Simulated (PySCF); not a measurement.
**NMR shielding calculation, with input and output: C₄H₇FO**

The run: NMR shielding calculation of C₄H₇FO. Method and program: GIAO OLYP/STO-3G NMR shielding, non-relativistic, gas phase (PySCF 2.14.0).

The geometry comes from this level: GFN2-xTB. It belongs to a series of runs on one base structure; here: OLYP/STO-3G; grid level 3; guess atom. Figures and captions count atoms from 1; the log counts them from 0 in places.

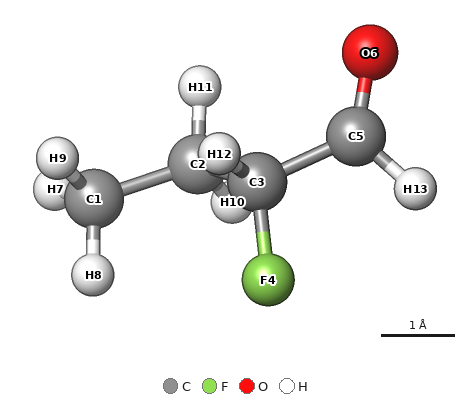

Figure 1. The structure as given in the input (ball-and-stick view, seen at a tilt; atoms are numbered from 1 in the order of the input).

### The input
```
{"job": {"kind": "nmr", "xc": "OLYP", "basis": "STO-3G", "pop": false, "grid": 3, "scf": {"guess": "atom"}}, "charge": 0, "multiplicity": 1}
C     -1.778334     0.040106     0.202488
C     -0.419460    -0.495115    -0.229914
C      0.717626     0.432021     0.207366
F      0.819429     0.449573     1.582913
C      2.043842    -0.002572    -0.371108
O      2.258248    -0.143661    -1.539612
H     -2.560682    -0.664371    -0.067375
H     -1.799916     0.185683     1.280031
H     -1.987016     0.991972    -0.281075
H     -0.247854    -1.479010     0.211236
H     -0.368359    -0.588748    -1.315552
H      0.506136     1.466611    -0.097998
H      2.811952    -0.192003     0.400870
```

The first line tells a small driver script what to run in PySCF; the rest is the geometry in Å.

Hardware: 1 CPU thread, shared host.

Launched with:
```bash
OMP_NUM_THREADS=1 python <driver script> task.json out
```

### Output
```
final grid: 153472 points
cycle   1  E = -327.1998379567  dE = -3.220e-01  |g| = 4.326e-01  |ddm| = 4.938e+00
cycle   2  E = -326.8758900477  dE =  3.239e-01  |g| = 1.184e+00  |ddm| = 1.774e+00
cycle   3  E = -327.2540956884  dE = -3.782e-01  |g| = 7.348e-02  |ddm| = 1.278e+00
cycle   4  E = -327.2555088013  dE = -1.413e-03  |g| = 3.528e-02  |ddm| = 1.441e-01
cycle   5  E = -327.2558804619  dE = -3.717e-04  |g| = 4.250e-03  |ddm| = 4.196e-02
cycle   6  E = -327.2558870916  dE = -6.630e-06  |g| = 5.935e-04  |ddm| = 7.432e-03
cycle   7  E = -327.2558871898  dE = -9.817e-08  |g| = 1.774e-04  |ddm| = 9.727e-04
cycle   8  E = -327.2558872000  dE = -1.025e-08  |g| = 2.869e-05  |ddm| = 2.842e-04
cycle   9  E = -327.2558872003  dE = -2.457e-10  |g| = 9.306e-06  |ddm| = 5.432e-05
converged SCF energy = -327.2558872003

GIAO shielding tensors (ppm)
atom      isotropic    diamagn.    paramagn.     s11        s22        s33       span
  0 C      211.841     243.923     -32.081    203.510    207.413    224.601     21.091
  1 C      203.414     245.589     -42.176    193.049    203.304    213.887     20.838
  2 C      162.450     249.443     -86.993    139.865    156.434    191.052     51.187
  3 F      418.277     455.005     -36.729    393.738    418.900    442.193     48.455
  4 C       95.673     254.829    -159.156     14.015    110.107    162.897    148.883
  5 O     -244.384     382.082    -626.466   -957.513   -240.159    464.519   1422.032
  6 H       32.011      29.658       2.353     26.974     28.658     40.400     13.426
  7 H       31.901      30.622       1.279     26.469     30.447     38.787     12.318
  8 H       32.136      30.842       1.294     27.493     29.622     39.293     11.800
  9 H       31.827      32.034      -0.207     26.926     29.988     38.566     11.640
 10 H       31.636      32.251      -0.615     25.627     29.990     39.292     13.665
 11 H       29.894      32.193      -2.298     26.478     28.166     35.040      8.561
 12 H       22.857      28.742      -5.885     17.354     23.960     27.256      9.903
```

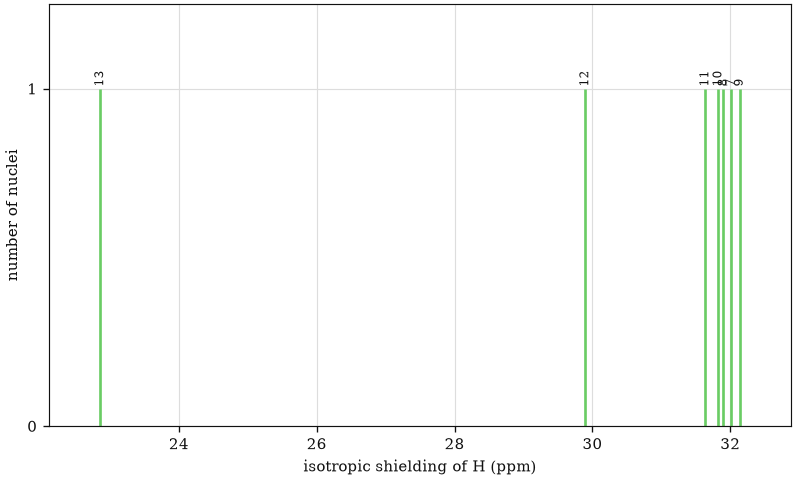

Figure 2. Isotropic shieldings of the hydrogen nuclei in this fixed geometry, labelled by atom number; shielding grows to the right, so chemical shift grows to the left. The least shielded is H13 (22.9 ppm), the most shielded H9 (32.1 ppm).

### Results in brief

| quantity | value |
| --- | --- |
| outcome | converged |
| total energy | −327.255887 hartree |
| HOMO | −2.44 eV |
| LUMO | 1.03 eV |
| dipole moment | 0.86 D |
| isotropic shielding, C | 95.7 to 211.8 ppm |
| isotropic shielding, F | 418.3 ppm |
| isotropic shielding, O | −244.4 ppm |
| isotropic shielding, H | 22.9 to 32.1 ppm |
| wall time | 5.5 s |
| peak memory | 0.44 GiB |

### Remarks

Settings chosen away from the usual ones: OLYP/STO-3G; grid level 3; guess atom.

Hardware: one thread of Intel Xeon at 2.7 GHz. The machine was shared with other jobs.
